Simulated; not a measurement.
**Pb on Ag(100), hollow start, 2x2 cell: work function, bands and core levels**

What would XPS and UPS show for Pb on Ag(100), hollow start, 2x2 cell? Spin–orbit coupling is left out of the bands throughout.

Calculated with an electronic-structure code; DFT, PBE, plane-wave PAW, scalar-relativistic; PAW set soft_1.

## Step 1: The structure

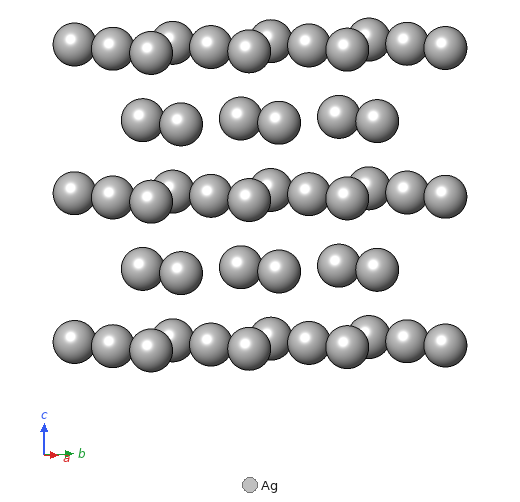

Start, viewed from the side, with the c axis up; silver light grey. 2×3×1 cells are drawn. Some periodic images of atoms are drawn too.

The cell holds 5 atoms: 5 Ag. Cell: a = 2.934 Å, b = 2.934 Å, c = 23.300 Å, α = 90.0°, β = 90.0°, γ = 90.0°. It derives from Ag. Vacuum lies along c.

## Step 2: The clean face

The clean face is the reference for what the added atoms change.

input.yaml reads:

```yaml
crystal:
  lattice:
    - [2.9344931419, 0.0, 0.0]
    - [0.0, 2.9344931419, 0.0]
    - [0.0, 0.0, 23.3]
  atoms:
    - { symbol: Ag, position: [0.0, 0.0, 0.678111588] }
    - { symbol: Ag, position: [0.5, 0.5, 0.589055794] }
    - { symbol: Ag, position: [0.0, 0.0, 0.5] }
    - { symbol: Ag, position: [0.5, 0.5, 0.410944206] }
    - { symbol: Ag, position: [0.0, 0.0, 0.321888412] }
kpoints:
  mp_grid: { grid: [14, 14, 1] }
scf:
  occupations: { method: fermi_dirac, width: 0.05 }
  n_extra_bands: 12
hamiltonian:
  xc: pbe
  pseudopotentials: { kind: paw, paw: { folder: soft_1 } }
output:
  forces: true
  write_potential: true
  volumetric_format: []
  dos:
    projected: true
    de: 0.05
    e_range: [-30, 12]
    method: { smearing: { sigma: 0.1, scheme: gaussian } }
efield:
  axis: 3
  dipole_correction: true
relax:
  f_tol: 0.03
  max_steps: 50
  constraints: [{ sites: [2, 3, 4] }]
```

Started as:

```sh
dft run input.yaml --threads 8 --pin off --max-ram 40960MiB --backend cuda --events-out ev --progress --plain --runs-dir out
```

Numbers of over 12 decimals in the logs are rounded to 6 here.

The program printed:

```text
The last accepted step is kept in <dir> (removed where the run ends without a failure and the disk answers)
scf.n_extra_bands = 12 over 48 filled bands (N_el = 95.0): the run solves 60 bands
Engine: dft, aarch64-unknown-linux-gnu
Pseudopotentials: kind: paw
Pseudopotential: Ag, paw, valence charge 19, recommended cutoff 420 eV (normal), soft_1/Ag.paw
Functional definition: PBE
  parameter kappa = 0.804
  parameter beta = 0.066725
  exchange = pbe_x(kappa = kappa, mu = beta*pi^2/3)
  correlation = pbe_c(beta = beta)
[...]
Crystal: 5 atoms, lattice volume = 200.642 Å³
Basis set: ecut = 420 eV, 3841 PW (Γ), exchange–correlation on 40×40×320 points (8 copies of the dense FFT grid, shifted against one another)
Bands: 60, of which v1, the nominal top of the filled ones, is band 48 counted from 1 (47 counted from 0)
Symmetry: 8 space group operations
k-points: 36 of 196
Non-local potential: Ag, projectors of the file, l = 0: 3, l = 1: 2, l = 2: 2, l = 3: 1
PAW form: soft (Blöchl's): semilocal exchange-correlation on the pseudo side does not see the compensation charge
PAW one-centre angular grid: Ag, 590 points (default); XC on 64 Gauss nodes
Initial density: superposition of atomic densities (neutral atoms: chi_scale 0, normalization atom)
Initial wavefunctions: pseudopotential atomic-orbital guess
[...]
Functional: x = pbe(κ = 0.804, μ = 0.219515), c = pbe(β = 0.066725)
SCF iter   1: F=—  HF=-37953.183457 eV  |F-HF|=—  |Δ(HF+E_count)|=         —  Δρ=4.00e-2  dr2=3.89e0  ethr=3.10e-3  p=0.000 e·Å  D=1.23e-13 V/Å  ΔV_dip=-0.00 eV  dr2_dipole=3.24e-8  V_vac-E_F(+/−)=4.58/4.58 eV  ⟨swp⟩=7.5  Hψ=8985  notcnv=0  defer=51
efield: sawtooth ramp at fractional position 0.9500 (placed from the atoms, in the widest stretch of the axis that holds none; the zero of the levels goes with the place), width 0.1000; the density the first Hamiltonian is built on has a dipole p = 0.000 e·Å; the dipole correction subtracts the counter field D = 1.23e-13 V/Å, which shifts the + side's vacuum level by -0.00 eV against the − side's; the planar-averaged density in the ramp window peaks in size at 4.0e-6 e/Å³
preconditioner: auto → LDOS  [metal: Δε(μ)=0.064 eV  Ē_g=9.620 eV  σ=0.050 eV  W_gap=0.28  n_scr=52 (ndim 8)  ℏωp=19.4 eV  f_vac=0.514  D(μ)=1.47/eV (n_scr^D=8)  β→1.0]
SCF iter   2: F=—  HF=-37954.016852 eV  |F-HF|=—  |Δ(HF+E_count)|=   8.33e-1  Δρ=5.86e-2  dr2=6.08e0  ethr=3.10e-3  p=0.000 e·Å  D=1.02e-5 V/Å  ΔV_dip=-0.00 eV  dr2_dipole=7.94e-9  V_vac-E_F(+/−)=4.14/4.14 eV  ⟨swp⟩=2.8  Hψ=4759  notcnv=0  defer=212
[...]
SCF iter   7: F=-37952.183808 eV  HF=-37952.183812 eV  |F-HF|=3.83e-6  |Δ(HF+E_count)|=   4.20e-8  Δρ=5.39e-5  dr2=5.67e-6  ethr=2.37e-8  p=-0.000 e·Å  D=-1.49e-7 V/Å  ΔV_dip=0.00 eV  dr2_dipole=2.45e-12  V_vac-E_F(+/−)=4.21/4.21 eV  ⟨swp⟩=17.0  Hψ=21181  notcnv=0
SCF 1 converged in 7 iterations: F = -37952.183808 eV  dr2 = 5.67e-6
  greatest PAW one-centre occupation: 1.001 electrons in one spin orbital (limit 2), on the Ag atom at site 2 (counted from 0), in its partial waves of l = 0
relax step   1: F+E_penalty+E_count = -37952.18380797 eV  Δ(F+E_penalty+E_count) = +0.000e0 eV  max|allowed force component| = 1.216e-1 eV/Å  Δτ_max = 0.0000 Å  (7 SCF iters, dr2 threshold 2.25e-5 eV, accepted)
[...]
iter 1 solved again at ethr=3.86e-6 eV; its pass at ethr=3.10e-3 eV (dr2=3.66e-3 eV) is discarded
SCF iter   1: F=—  HF=-37952.184616 eV  |F-HF|=—  |Δ(HF+E_count)|=         —  Δρ=9.64e-4  dr2=2.62e-3  ethr=3.86e-6  p=-0.000 e·Å  D=-3.68e-7 V/Å  ΔV_dip=0.00 eV  dr2_dipole=4.63e-4  V_vac-E_F(+/−)=4.20/4.20 eV  ⟨swp⟩=2.8  Hψ=6736  notcnv=0  defer=205
efield: sawtooth ramp at fractional position 0.9500 (handed on by an earlier solve), width 0.1000; the density the first Hamiltonian is built on has a dipole p = -0.000 e·Å; the dipole correction subtracts the counter field D = -3.68e-7 V/Å, which shifts the + side's vacuum level by +0.00 eV against the − side's; the planar-averaged density in the ramp window peaks in size at 2.6e-6 e/Å³
preconditioner: auto → LDOS  [metal: Δε(μ)=0.081 eV  Ē_g=9.940 eV  σ=0.050 eV  W_gap=0.36  n_scr=52 (ndim 8)  ℏωp=19.4 eV  f_vac=0.516  D(μ)=1.35/eV (n_scr^D=8)  β→1.0]
[...]
SCF 2 converged in 5 iterations: F = -37952.186455 eV  dr2 = 2.79e-7
relax step   2: F+E_penalty+E_count = -37952.18645461 eV  Δ(F+E_penalty+E_count) = -2.647e-3 eV  max|allowed force component| = 3.281e-2 eV/Å  Δτ_max = 0.0562 Å  (5 SCF iters, dr2 threshold 9.24e-7 eV, accepted)
[...]
SCF 3 converged in 5 iterations: F = -37952.186639 eV  dr2 = 1.94e-8
relax step   3: F+E_penalty+E_count = -37952.18663865 eV  Δ(F+E_penalty+E_count) = -1.840e-4 eV  max|allowed force component| = 1.191e-3 eV/Å  Δτ_max = 0.0120 Å  (5 SCF iters, accepted)
[...]
SCF converged after 5 iterations
Free energy (F): -37952.186639 eV
Harris-Foulkes:  -37952.186639 eV  (|F-HF|=4.69e-9)
Internal energy: -37952.175141 eV  (E = F + TS)
E sigma→0 (E₀):  -37952.180890 eV
Entropy (-TS):   -0.011498 eV (-2.300 meV/atom)
Fermi energy:    4.926562 eV
Dipole field:    D = 0.000539 V/Å  (p = 0.000597 e·Å, saw-weighted, corrected)
Work function:   Φ+ = 4.2009 eV   Φ− = 4.2135 eV
Levels:          The Fermi level and band energies are counted from a zero that moves with the ramp; work functions are not
--- Per-component energies (eV) ---
  E_band       = -2331.905696
  E_kinetic    = 2337.065254
  E_local      = -127535.177537  (includes V_loc(G=0)·N_el)
  E_nonlocal   = 159.676088
  E_hartree    = 63106.764669
  E_xc         = -792.419837
  E_vxc        = -1002.529152  (∫ρ·V_xc dr)
  E_paw        = -19779.150153  (= ΣΔE_a)
  E_vpaw       = -2504.464699  (= ΣTr[D̂ρ^β])
  E_aug_tail   = 0.001984  (compensation charges beyond the density's cutoff)
  E_efield     = 0.000000  (sawtooth field / dipole correction)
  E_vefield    = 0.000443  (∫n·V_field dr)
  E_ewald      = 44551.064392
  E_smearing   = -0.011498  (= −TS)
  E_closure    = -0.000000  (closes the sum)
  Σ components = -37952.186639   (vs F -37952.186639, Δ=0.00e0)
--- Forces (eV/Å), atoms counted from 1 ---
  atom   1  Ag     0.00000000     0.00000000    -0.00119142
  atom   2  Ag     0.00000000     0.00000000     0.00102651
  atom   3  Ag    -0.00000000     0.00000000    -0.00520815
  atom   4  Ag     0.00000000     0.00000000    -0.11523853
  atom   5  Ag     0.00000000     0.00000000     0.12068726
  max |Σ_I F_I| component: 7.57e-5 eV/Å
--- Band table (eV; the first three rows and the last of 36) ---
  k-point 0: bands = [... 44 lower, 1.9079, 1.9644, 2.0753, 2.0753, 3.1034, 5.1538, 6.3657, 8.8898, ... 8 higher]
  k-point 1: bands = [... 44 lower, 1.8620, 1.9140, 1.9379, 2.0859, 3.2950, 5.3089, 6.5670, 8.9774, ... 8 higher]
  k-point 2: bands = [... 44 lower, 1.8044, 1.9595, 2.0813, 2.1029, 3.7276, 5.7300, 7.1089, 9.2396, ... 8 higher]
  k-point 35: bands = [... 44 lower, 2.3845, 7.1060, 7.1060, 8.5245, 8.5245, 10.4185, 10.4185, 11.3530, ... 8 higher]
--- Relaxed structure (3 steps of the walk, 3 accepted, 0 SCFs on fresh bases) ---
  F+E_penalty+E_count = -37952.18663865 eV   max|allowed force component| = 1.191e-3 eV/Å
  atoms:
    - { symbol: Ag, position: [0, 0.0, 0.676213] }
    - { symbol: Ag, position: [0.5, 0.5, 0.589097] }
    - { symbol: Ag, position: [0.0, 0.0, 0.500000] }
    - { symbol: Ag, position: [0.5, 0.5, 0.410944] }
    - { symbol: Ag, position: [0.0, 0.0, 0.321888] }
```

Elapsed: 4.2 s, on 1 × NVIDIA GB200 with 8 threads of Arm Neoverse V2, shared host; peak memory 1.3 GiB; 8.5 s of CPU time.

Relaxation path:

| step | energy less that of the first step (eV) | largest force component (eV/Å) |
| --- | --- | --- |
| 1 | 0.0000 | 0.1216 |
| 2 | -0.0026 | 0.0328 |
| 3 | -0.0028 | 0.0012 |

The run keeps the 8 symmetry operations that it works with, so distortions that break them were not tested.

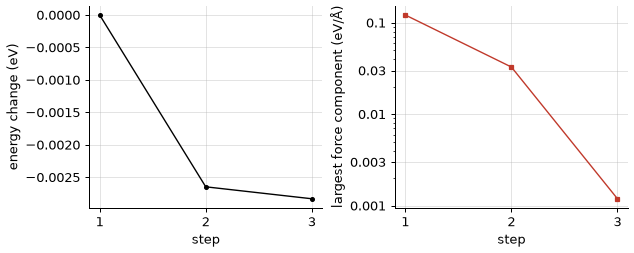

Energy and largest force along the relaxation.

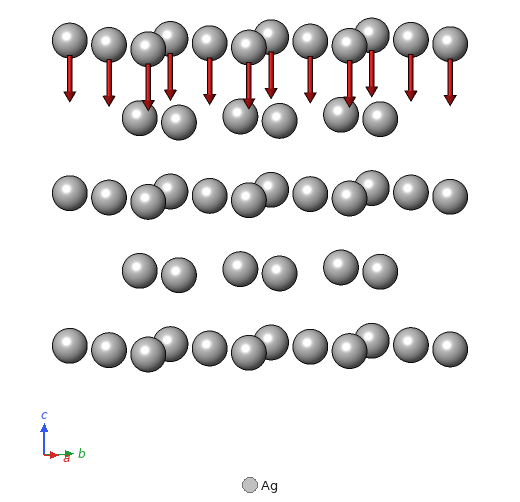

Displacements in the relaxation, exaggerated; the longest in the cell stands for 0.04 Å. 2×3×1 cells are drawn. Some periodic images of atoms are drawn too.

The atoms that moved most (Å):

| atom | dx | dy | dz | length |
| --- | --- | --- | --- | --- |
| Ag1 | 0.000 | 0.000 | -0.044 | 0.044 |

The relaxed structure:

```cif
data_structure
_symmetry_space_group_name_H-M 'P 1'
_symmetry_Int_Tables_number 1
_cell_length_a 2.9345
_cell_length_b 2.9345
_cell_length_c 23.3000
_cell_angle_alpha 90.000
_cell_angle_beta 90.000
_cell_angle_gamma 90.000
_cell_volume 200.64
loop_
_atom_site_label
_atom_site_type_symbol
_atom_site_fract_x
_atom_site_fract_y
_atom_site_fract_z
_atom_site_occupancy
Ag1 Ag 0.00000 0.00000 0.67621 1
Ag2 Ag 0.50000 0.50000 0.58910 1
Ag3 Ag 0.00000 0.00000 0.50000 1
Ag4 Ag 0.50000 0.50000 0.41094 1
Ag5 Ag 0.00000 0.00000 0.32189 1
```

Numbers from this step:

* free energy: -37952.1866 eV
* energy at zero smearing: -37952.1809 eV
* smearing term TS: 0.01150 eV
* Fermi energy: 4.927 eV
* symmetry operations: 8
* zero of energy: Fermi level
* share of occupied states in no projected shell: 0.0098 of the occupied states in the window
* DOS at the Fermi level: 1.367 states/eV/cell
* work function, upper face: 4.201 eV
* work function, lower face: 4.213 eV

The DOS has structure finer than the step of the table below, so its rows give means over 1 eV, whole bins alone (the curve runs from -8.88 to 7.92 eV). Peaks (eV: height): total -5.4: 17.2, -4.5: 19.0, -3.1: 20.7, 7.3: 4.78; Ag 4d -5.4: 15.5, -4.5: 18.5, -3.1: 20.3; Ag 5s -5.5: 1.68, -0.6: 1.25, 1.8: 1.13, 3.2: 1.22; Ag 5p* 3.9: 2.13, 5.4: 3.82, 6.4: 3.95, 7.4: 4.42.

* holds the states left over by the projection beside any projected weight of its own. Table of DOS by E, zero at the Fermi level; means over each step; values in states/eV/cell:

| E (eV) | total | Ag 4d | Ag 5s | Ag 5p* |
| --- | --- | --- | --- | --- |
| -8 | 0 | 0 | 0 | 0 |
| -7 | 0.224 | 0.00430 | 0.217 | 0.00175 |
| -6 | 5.83 | 4.68 | 1.13 | 0.0258 |
| -5 | 14.7 | 13.8 | 0.820 | 0.100 |
| -4 | 17.6 | 17.1 | 0.469 | 0.112 |
| -3 | 13.5 | 13.0 | 0.440 | 0.0423 |
| -2 | 1.11 | 0.436 | 0.629 | 0.0414 |
| -1 | 1.32 | 0.297 | 0.896 | 0.123 |
| 0 | 1.46 | 0.201 | 0.892 | 0.364 |
| 1 | 1.56 | 0.127 | 0.815 | 0.620 |
| 2 | 1.47 | 0.0686 | 0.539 | 0.863 |
| 3 | 1.99 | 0.0876 | 0.859 | 1.05 |
| 4 | 1.81 | 0.0436 | 0.486 | 1.28 |
| 5 | 2.80 | 0.0468 | 0.438 | 2.31 |
| 6 | 2.67 | 0.0237 | 0.289 | 2.36 |
| 7 | 3.35 | 0.0225 | 0.361 | 2.96 |

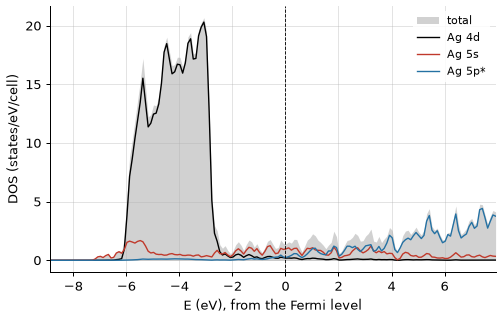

DOS against E.

The planar mean, electrostatic potential oscillates, so the rows of the table below give means over windows of 2.04 Å about each position, cut where the curve ends. Its maxima inside the range that stand out by 2 % of the span (Å: eV): 8.6: -0.653, 10.6: -0.548, 12.7: -0.550, 14.7: -0.994. Its minima: 7.4: -7.76, 9.5: -7.94, 11.7: -7.86, 13.8: -7.97, 15.7: -7.78.

From the Fermi level. The planar mean, electrostatic potential by z; means over each step:

| z (Å) | planar mean, electrostatic potential (eV) |
| --- | --- |
| 1.02 | 4.21 |
| 3.06 | 4.21 |
| 5.10 | 4.01 |
| 7.14 | -4.16 |
| 9.18 | -5.21 |
| 11.22 | -5.17 |
| 13.26 | -5.22 |
| 15.30 | -5.29 |
| 17.34 | 2.33 |
| 19.38 | 4.19 |
| 21.42 | 4.20 |

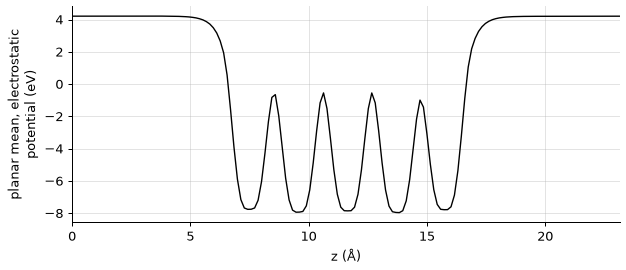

Planar mean, electrostatic potential against z.

Recipe: projected DOS times atomic cross section and asymmetry factor (linear light, 54.7° from the polarisation), occupied states only, Fermi edge at 300 K, a Lorentzian width of 0.05 eV growing by 0.05 eV per eV of binding energy, and a resolution of 0.2 eV. Each atom is damped by exp[−depth/(λ cos θ)], θ = 45° from the normal, λ from the universal curve. Curves are cut 10 eV under the photon energy, above any shell that the free atom's threshold puts out of reach, or at the lower edge of the window: 8.9 eV at 21.2 eV, 8.9 eV at 60 eV, 8.9 eV at 1486.7 eV, 8.9 eV at 5950 eV and 8.9 eV at 9251.7 eV. Matrix elements of the solid and inelastic losses aren't modelled, nor non-dipole terms, which matter above 3 keV.

How the area divides among the shells (%):

| shell | 21.2 eV | 60 eV | 1486.7 eV | 5950 eV | 9251.7 eV |
| --- | --- | --- | --- | --- | --- |
| Ag 5s | 0.1 | 0.1 | 1.3 | 7.3 | 13.7 |
| Ag 4d | 99.9 | 99.9 | 98.6 | 92.6 | 86.1 |

Cross sections used, in Mb an electron:

| shell | 21.2 eV | 60 eV | 1486.7 eV | 5950 eV | 9251.7 eV |
| --- | --- | --- | --- | --- | --- |
| Ag 5s | 0.011 | 0.021 | 2.7e-4 | 1.9e-5 | 7.7e-6 |
| Ag 4d | 1.9 | 1.5 | 0.0021 | 2.5e-5 | 4.9e-6 |

At the Fermi level the DOS is 1.37 states/eV a cell.

(Continued in part 2 of 5.)

[Logs are printed without paths, hosts, clocks, repeated set-up lines and the standing remarks that a program may print on its own settings, such as how far it seeks lower states.]

[Hosts, paths, dates, database ids (printed as entryN), source tags and the programs' standing remarks are cut or masked in the printed files.]

[Maps of the electrostatic potential energy from the program leave out the sawtooth potential of an applied field or a dipole correction, so their vacuum need not be flat; work functions include it.]
